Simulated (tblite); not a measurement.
**Geometry relaxation, with input and output: C$_{4}$H$_{12}$O$_{2}$Si$_{3}$**

The run: geometry relaxation of C$_{4}$H$_{12}$O$_{2}$Si$_{3}$, SMILES C=C([SiH2]C([SiH3])[SiH3])C(=O)O. Method and program: GFN2-xTB geometry optimisation, gas phase (tblite 0.8.0).

It belongs to a series of runs on one base structure; here: H on C replaced by COOH.

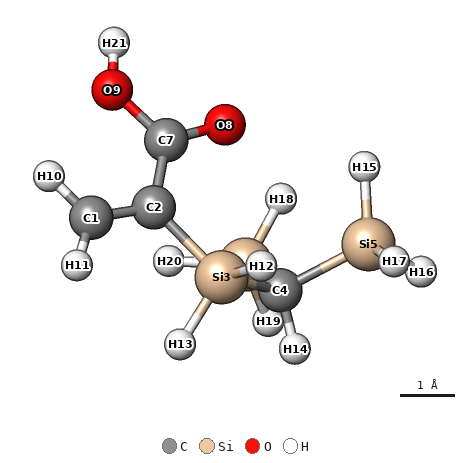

Fig. 1: The structure as given in the input (ball-and-stick view, seen at a tilt; atoms are numbered from 1 in the order of the input).

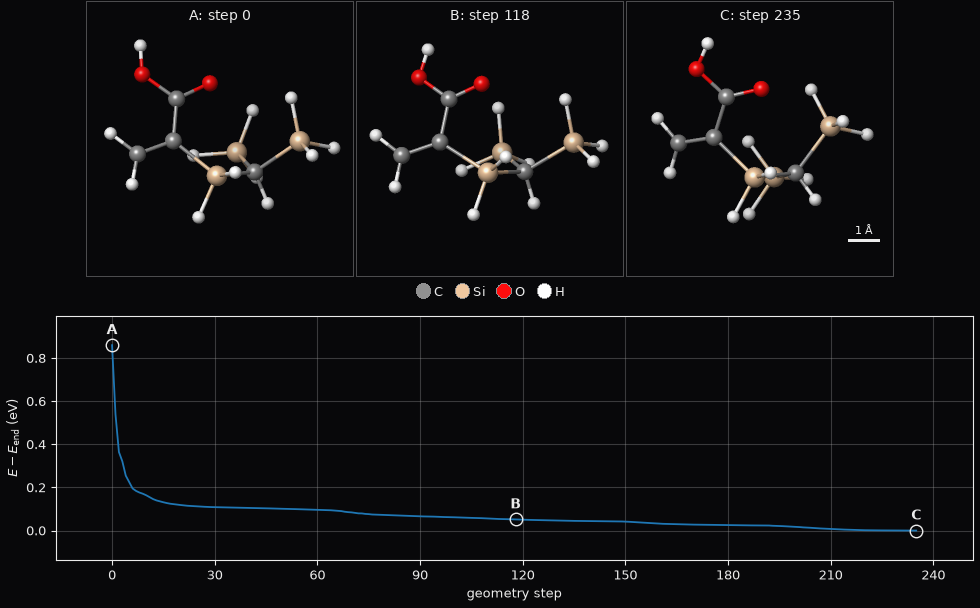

Fig. 2: Frames of the relaxation (ball-and-stick view, seen at a tilt) above the curves, on which the letters mark them (steps are counted from 0).

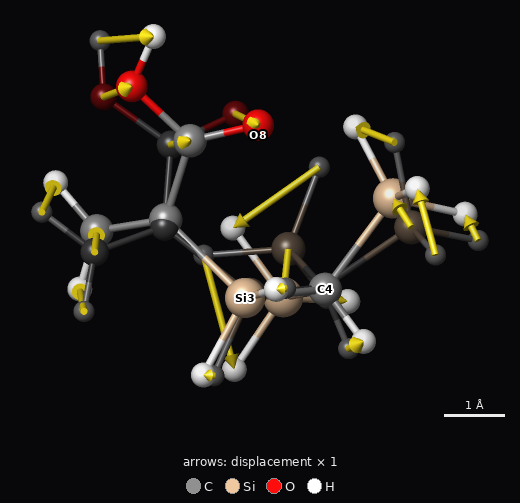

Fig. 3: Start (faint) and end (solid) with the displacements as yellow arrows, at true length (ball-and-stick view, seen at a tilt). The two geometries are laid on each other by the best rigid fit. Over 235 geometry steps the energy falls by 0.860 eV. Largest force component: 3.6 eV/Å at the start, 0.009 eV/Å at the end. H20 moves most after the best rigid fit: 1.98 Å. By element the largest moves are H 1.98 Å, O 1.66 Å, C 1.17 Å, Si 0.82 Å. Distances before and after: Si3–C4 1.823 → 1.899 Å, C4–Si6 1.832 → 1.903 Å, C2–Si3 1.834 → 1.892 Å, C7–O8 1.269 → 1.211 Å. Among the angles that change: C7–O9–H21 127.2° → 109.8°, Si3–C2–C7 123.3° → 112.4°, C1–C2–Si3 118.2° → 126.0°. (Atoms are counted from 1 in the order of the input.)

These pictures come from the run below.

Input file
```
{"job": {"kind": "relax", "xc": "GFN2-xTB", "basis": "xTB"}, "charge": 0, "multiplicity": 1}
C     -2.789100    -0.404300    -0.756600
C     -1.635100    -0.291000    -0.145100
Si    -0.170600    -1.096500    -0.900300
C      1.413000    -0.211800    -0.716100
Si     2.400700    -1.011300     0.690300
Si     1.329500     1.605100    -0.494300
C     -1.582000     0.454600     1.116500
O     -0.518400     0.614700     1.790200
O     -2.740700     1.018400     1.622700
H     -3.701000     0.062200    -0.324000
H     -2.930600    -0.936200    -1.689800
H     -0.099400    -2.500900    -0.436700
H     -0.473800    -1.133200    -2.355700
H      2.035500    -0.414500    -1.634600
H      1.877100    -0.697100     2.009900
H      3.803900    -0.526400     0.577800
H      2.391300    -2.472700     0.556000
H      1.675800     1.994000     0.900100
H      2.428100     2.190000    -1.315800
H      0.112100     2.221800    -0.956100
H     -2.835300     1.552000     2.460900
```

The first line tells a small driver script what to run in tblite; the rest is the geometry in Å.

Command:
```bash
OMP_NUM_THREADS=1 python <driver script> task.json out
```

What the program printed
```
step      E/eV     max force
  0    -760.19604    4.626
  1    -760.51694    4.417
  2    -760.69158    1.080
  3    -760.73494    0.791
  4    -760.80124    0.581
  5    -760.83134    0.601
  6    -760.86088    0.257
  7    -760.87219    0.208
  8    -760.87968    0.222
  9    -760.88532    0.248
 10    -760.89257    0.257
 11    -760.90132    0.318
 12    -760.91018    0.227
 13    -760.91639    0.160
 14    -760.92088    0.128
 15    -760.92484    0.188
 16    -760.92855    0.174
 17    -760.93159    0.142
 18    -760.93373    0.105
 19    -760.93554    0.130
 20    -760.93754    0.160
 21    -760.93952    0.121
 22    -760.94102    0.084
 23    -760.94205    0.072
 24    -760.94293    0.102
 25    -760.94390    0.105
 26    -760.94488    0.081
 27    -760.94578    0.086
 28    -760.94658    0.071
 29    -760.94716    0.053
 30    -760.94750    0.034
 31    -760.94770    0.040
 32    -760.94792    0.051
 33    -760.94825    0.054
 34    -760.94868    0.055
 35    -760.94911    0.049
 36    -760.94944    0.043
 37    -760.94972    0.053
 38    -760.95004    0.055
 39    -760.95042    0.048
 40    -760.95083    0.049
 41    -760.95127    0.047
 42    -760.95172    0.049
 43    -760.95216    0.047
 44    -760.95253    0.041
 45    -760.95287    0.043
 46    -760.95328    0.067
 47    -760.95382    0.073
 48    -760.95439    0.057
 49    -760.95484    0.045
 50    -760.95515    0.035
 51    -760.95545    0.045
 52    -760.95584    0.049
 53    -760.95630    0.048
 54    -760.95680    0.055
 55    -760.95731    0.053
 56    -760.95781    0.054
 57    -760.95827    0.055
 58    -760.95872    0.055
 59    -760.95921    0.060
 60    -760.95982    0.061
 61    -760.96048    0.047
 62    -760.96101    0.048
 63    -760.96142    0.057
 64    -760.96200    0.079
 65    -760.96303    0.127
 66    -760.96452    0.161
 67    -760.96583    0.337
 68    -760.96881    0.132
 69    -760.97062    0.143
 70    -760.97177    0.135
 71    -760.97428    0.239
 72    -760.97632    0.110
 73    -760.97661    0.416
 74    -760.97885    0.111
 75    -760.97982    0.092
 76    -760.98155    0.069
 77    -760.98218    0.076
 78    -760.98296    0.057
 79    -760.98333    0.054
 80    -760.98379    0.052
 81    -760.98429    0.066
 82    -760.98497    0.101
 83    -760.98571    0.106
 84    -760.98662    0.065
 85    -760.98724    0.058
 86    -760.98780    0.055
 87    -760.98837    0.073
 88    -760.98904    0.077
 89    -760.98971    0.054
 90    -760.99024    0.037
 91    -760.99054    0.033
 92    -760.99075    0.043
 93    -760.99101    0.042
 94    -760.99146    0.055
 95    -760.99222    0.054
 96    -760.99289    0.066
 97    -760.99332    0.053
 98    -760.99363    0.043
 99    -760.99398    0.042
100    -760.99448    0.073
101    -760.99511    0.108
102    -760.99581    0.110
103    -760.99639    0.068
104    -760.99685    0.045
105    -760.99725    0.036
106    -760.99763    0.041
107    -760.99804    0.047
108    -760.99860    0.058
109    -760.99938    0.057
110    -761.00027    0.080
111    -761.00120    0.078
112    -761.00190    0.065
113    -761.00238    0.040
114    -761.00270    0.043
115    -761.00298    0.041
116    -761.00339    0.038
117    -761.00389    0.046
118    -761.00453    0.060
119    -761.00516    0.067
120    -761.00574    0.055
121    -761.00622    0.051
122    -761.00663    0.045
123    -761.00701    0.043
124    -761.00742    0.047
125    -761.00787    0.057
126    -761.00823    0.048
127    -761.00879    0.043
128    -761.00917    0.035
129    -761.00954    0.036
130    -761.00981    0.039
131    -761.01025    0.047
132    -761.01062    0.034
133    -761.01088    0.032
134    -761.01104    0.026
135    -761.01120    0.032
136    -761.01136    0.040
137    -761.01150    0.031
138    -761.01162    0.021
139    -761.01171    0.023
140    -761.01181    0.027
141    -761.01193    0.046
142    -761.01210    0.058
143    -761.01234    0.060
144    -761.01265    0.044
145    -761.01295    0.038
146    -761.01319    0.033
147    -761.01338    0.037
148    -761.01360    0.047
149    -761.01394    0.045
150    -761.01454    0.061
151    -761.01529    0.084
152    -761.01628    0.093
153    -761.01734    0.073
154    -761.01838    0.078
155    -761.01915    0.077
156    -761.02016    0.082
157    -761.02121    0.068
158    -761.02251    0.095
159    -761.02343    0.105
160    -761.02430    0.085
161    -761.02484    0.062
162    -761.02529    0.047
163    -761.02563    0.048
164    -761.02594    0.056
165    -761.02626    0.053
166    -761.02665    0.047
167    -761.02712    0.054
168    -761.02769    0.045
169    -761.02819    0.038
170    -761.02854    0.035
171    -761.02878    0.030
172    -761.02899    0.040
173    -761.02926    0.033
174    -761.02957    0.038
175    -761.02993    0.041
176    -761.03025    0.042
177    -761.03049    0.037
178    -761.03068    0.031
179    -761.03088    0.032
180    -761.03109    0.047
181    -761.03128    0.045
182    -761.03146    0.036
183    -761.03163    0.026
184    -761.03179    0.031
185    -761.03190    0.025
186    -761.03203    0.035
187    -761.03217    0.027
188    -761.03232    0.029
189    -761.03255    0.058
190    -761.03281    0.047
191    -761.03316    0.045
192    -761.03272    0.108
193    -761.03381    0.101
194    -761.03426    0.054
195    -761.03499    0.053
196    -761.03560    0.095
197    -761.03648    0.084
198    -761.03719    0.083
199    -761.03819    0.085
200    -761.03907    0.063
201    -761.04005    0.085
202    -761.04140    0.093
203    -761.04212    0.094
204    -761.04307    0.095
205    -761.04421    0.073
206    -761.04537    0.086
207    -761.04628    0.081
208    -761.04708    0.086
209    -761.04791    0.091
210    -761.04867    0.094
211    -761.04941    0.077
212    -761.05012    0.121
213    -761.05082    0.060
214    -761.05156    0.067
215    -761.05211    0.078
216    -761.05274    0.060
217    -761.05327    0.052
218    -761.05375    0.057
219    -761.05417    0.052
220    -761.05451    0.043
221    -761.05478    0.031
222    -761.05499    0.033
223    -761.05513    0.028
224    -761.05524    0.027
225    -761.05536    0.025
226    -761.05550    0.033
227    -761.05566    0.031
228    -761.05577    0.025
229    -761.05584    0.019
230    -761.05589    0.016
231    -761.05593    0.018
232    -761.05598    0.019
233    -761.05602    0.017
234    -761.05605    0.011
235    -761.05608    0.010
```

Trajectory as extended XYZ (Å, eV, eV/Å), 5 of the 236 frames kept, from step=0 to step=235
```
21
Properties=species:S:1:pos:R:3:forces:R:3 step=0 energy=-760.19604
C    -2.7891   -0.4043   -0.7566   -2.3070   0.3870  -0.2210
C    -1.6351   -0.2910   -0.1451   -0.4530   0.8260   1.2910
Si   -0.1706   -1.0965   -0.9003   -0.0410  -1.3860  -0.9920
C     1.4130   -0.2118   -0.7161    1.8330  -1.0340  -0.6440
Si    2.4007   -1.0113    0.6903    0.6850   0.0470   0.3540
Si    1.3295    1.6051   -0.4943    1.0440   1.8290   0.6260
C    -1.5820    0.4546    1.1165    2.4320   1.5820   3.6030
O    -0.5184    0.6147    1.7902   -2.9160  -0.6580  -2.2600
O    -2.7407    1.0184    1.6227   -0.1560  -0.4870  -0.8970
H    -3.7010    0.0622   -0.3240    0.6430  -0.4120  -0.4380
H    -2.9306   -0.9362   -1.6898    0.1410   0.1070   0.2230
H    -0.0994   -2.5009   -0.4367   -0.1310   0.1240  -0.0110
H    -0.4738   -1.1332   -2.3557   -0.1000  -0.0580   0.1410
H     2.0355   -0.4145   -1.6346   -0.6290   0.1190   0.6720
H     1.8771   -0.6971    2.0099   -0.0240   0.0420   0.0210
H     3.8039   -0.5264    0.5778   -0.3080  -0.1620   0.0500
H     2.3913   -2.4727    0.5560    0.0620  -0.0210  -0.0930
H     1.6758    1.9940    0.9001   -0.2700  -0.0400  -0.4340
H     2.4281    2.1900   -1.3158   -0.2330  -0.0680   0.1030
H     0.1121    2.2218   -0.9561   -0.5000   0.1480  -0.1030
H    -2.8353    1.5520    2.4609    1.2260  -0.8850  -0.9920
21
Properties=species:S:1:pos:R:3:forces:R:3 step=59 energy=-760.95921
C    -2.9286   -0.2751   -0.8029   -0.0120   0.0070  -0.0090
C    -1.7337   -0.2825   -0.2188   -0.0150  -0.0030  -0.0160
Si   -0.2030   -1.1638   -0.9107    0.0040  -0.0130  -0.0250
C     1.4437   -0.2499   -0.6589    0.0060  -0.0300   0.0310
Si    2.4799   -0.9950    0.7627    0.0260  -0.0170   0.0200
Si    1.2938    1.6444   -0.4736   -0.0070  -0.0070  -0.0130
C    -1.5285    0.3856    1.0678    0.0090  -0.0110   0.0150
O    -0.4778    0.3477    1.6694   -0.0220  -0.0070   0.0290
O    -2.5837    1.0538    1.5569    0.0020   0.0130  -0.0080
H    -3.7825    0.2180   -0.3665   -0.0190   0.0260   0.0430
H    -3.0947   -0.7681   -1.7451    0.0420  -0.0220  -0.0360
H    -0.1947   -2.5148   -0.3265   -0.0120   0.0300   0.0120
H    -0.4993   -1.2905   -2.3502    0.0070  -0.0060   0.0070
H     2.0194   -0.4298   -1.5718   -0.0060  -0.0040   0.0030
H     1.8729   -0.7689    2.0673    0.0320  -0.0200  -0.0200
H     3.8249   -0.3990    0.7368   -0.0270  -0.0150  -0.0120
H     2.6300   -2.4415    0.5306    0.0060   0.0390  -0.0060
H     1.4305    2.1008    0.9060    0.0060   0.0080  -0.0060
H     2.3586    2.2709   -1.2667    0.0070   0.0170   0.0000
H     0.0057    2.1100   -1.0080   -0.0120   0.0170  -0.0090
H    -2.3417    1.4645    2.4018   -0.0140   0.0000   0.0010
21
Properties=species:S:1:pos:R:3:forces:R:3 step=118 energy=-761.00453
C    -2.8379   -0.0312   -0.9011    0.0010  -0.0060  -0.0200
C    -1.7253   -0.2553   -0.2108    0.0070   0.0050   0.0190
Si   -0.2296   -1.2773   -0.7627   -0.0430  -0.0330  -0.0130
C     1.3879   -0.2761   -0.6943    0.0250  -0.0100   0.0420
Si    2.5812   -0.9224    0.6483    0.0470  -0.0010   0.0370
Si    1.1696    1.6076   -0.5260   -0.0220  -0.0190   0.0110
C    -1.5855    0.2110    1.1697    0.0050   0.0070   0.0410
O    -0.7742   -0.2583    1.9365   -0.0080   0.0180  -0.0230
O    -2.4065    1.2082    1.5318    0.0300  -0.0240   0.0240
H    -3.6744    0.5106   -0.4847    0.0210   0.0020  -0.0190
H    -2.9486   -0.3982   -1.9078   -0.0080   0.0020  -0.0050
H    -0.1980   -2.4860    0.0652    0.0010  -0.0090  -0.0050
H    -0.5352   -1.6806   -2.1485    0.0040   0.0270   0.0130
H     1.8895   -0.4535   -1.6495    0.0010   0.0230  -0.0250
H     2.0178   -0.7516    1.9801   -0.0020  -0.0200   0.0090
H     3.8526   -0.1874    0.5694   -0.0170  -0.0010  -0.0210
H     2.8771   -2.3357    0.3821   -0.0190  -0.0060   0.0040
H     0.8223    1.9781    0.8467   -0.0120   0.0130  -0.0170
H     2.4276    2.2742   -0.8718    0.0110   0.0160  -0.0140
H     0.1152    2.0851   -1.4271   -0.0110   0.0180  -0.0290
H    -2.2346    1.4559    2.4541   -0.0100  -0.0020  -0.0090
21
Properties=species:S:1:pos:R:3:forces:R:3 step=176 energy=-761.03025
C    -2.6772    0.2656   -0.8386   -0.0360  -0.0200  -0.0070
C    -1.6759   -0.2349   -0.1220    0.0190   0.0150   0.0110
Si   -0.2437   -1.2850   -0.7773   -0.0060  -0.0080  -0.0110
C     1.3946   -0.3163   -0.7161    0.0080  -0.0040   0.0090
Si    2.5005   -0.7961    0.7664   -0.0150   0.0000  -0.0030
Si    1.1544    1.5661   -0.8512    0.0100   0.0170  -0.0090
C    -1.5714    0.0015    1.3198   -0.0040   0.0050   0.0060
O    -0.6966   -0.4955    1.9941   -0.0150   0.0030  -0.0150
O    -2.5047    0.8005    1.8597    0.0190  -0.0260   0.0010
H    -3.4566    0.8686   -0.3972    0.0080  -0.0030  -0.0030
H    -2.7546    0.0717   -1.8961    0.0190   0.0200   0.0210
H    -0.2049   -2.5501   -0.0406   -0.0030   0.0000  -0.0030
H    -0.6031   -1.5716   -2.1782   -0.0110   0.0010  -0.0040
H     1.9497   -0.6236   -1.6083    0.0010   0.0090   0.0170
H     1.9222   -0.4087    2.0450    0.0220   0.0080  -0.0170
H     3.8021   -0.1327    0.6003    0.0060   0.0070   0.0060
H     2.7344   -2.2439    0.7125    0.0010  -0.0110   0.0140
H     0.4057    2.0814    0.2987    0.0010  -0.0050  -0.0090
H     2.4529    2.2469   -0.9082   -0.0080  -0.0190   0.0080
H     0.4165    1.8928   -2.0779   -0.0170   0.0020   0.0060
H    -2.3531    0.8800    2.8148    0.0000   0.0100  -0.0200
21
Properties=species:S:1:pos:R:3:forces:R:3 step=235 energy=-761.05608
C    -2.4516    0.6434   -0.5409   -0.0030   0.0000   0.0010
C    -1.6057   -0.2247    0.0042    0.0090  -0.0020  -0.0030
Si   -0.2753   -1.2076   -0.9146   -0.0040   0.0020   0.0020
C     1.3992   -0.3277   -0.7521   -0.0020   0.0040   0.0010
Si    2.1827   -0.4576    0.9902   -0.0030   0.0060  -0.0070
Si    1.3361    1.4715   -1.3700   -0.0010   0.0010   0.0000
C    -1.5614   -0.4422    1.4506    0.0050   0.0030  -0.0020
O    -0.6295   -0.9850    2.0023   -0.0040  -0.0020   0.0010
O    -2.6335   -0.0201    2.1369   -0.0030  -0.0020   0.0010
H    -3.1473    1.2190    0.0509   -0.0030   0.0020   0.0000
H    -2.4665    0.8102   -1.6052    0.0020  -0.0040   0.0050
H    -0.2545   -2.5797   -0.4009    0.0010   0.0010  -0.0010
H    -0.7178   -1.2428   -2.3195   -0.0010   0.0030  -0.0060
H     2.0739   -0.8649   -1.4252    0.0040   0.0010  -0.0010
H     1.6105    0.5323    1.8988   -0.0040  -0.0050   0.0020
H     3.6117   -0.1343    0.8359    0.0000   0.0040   0.0020
H     2.0835   -1.8189    1.5056    0.0000  -0.0030  -0.0010
H     0.4878    2.2896   -0.4973   -0.0010  -0.0030   0.0010
H     2.6833    2.0484   -1.4003    0.0030  -0.0040   0.0020
H     0.7834    1.5255   -2.7294    0.0030  -0.0060  -0.0040
H    -2.5180   -0.2174    3.0796    0.0000   0.0020   0.0070
```

Summary

| quantity | value |
| --- | --- |
| outcome | converged |
| total energy | −761.0561 eV |
| hardware | 1 CPU thread, shared host |
| wall time | 2.8 s |
| peak memory | 0.18 GiB |

Hardware: one thread of Arm Neoverse V1. The machine was shared with other jobs.
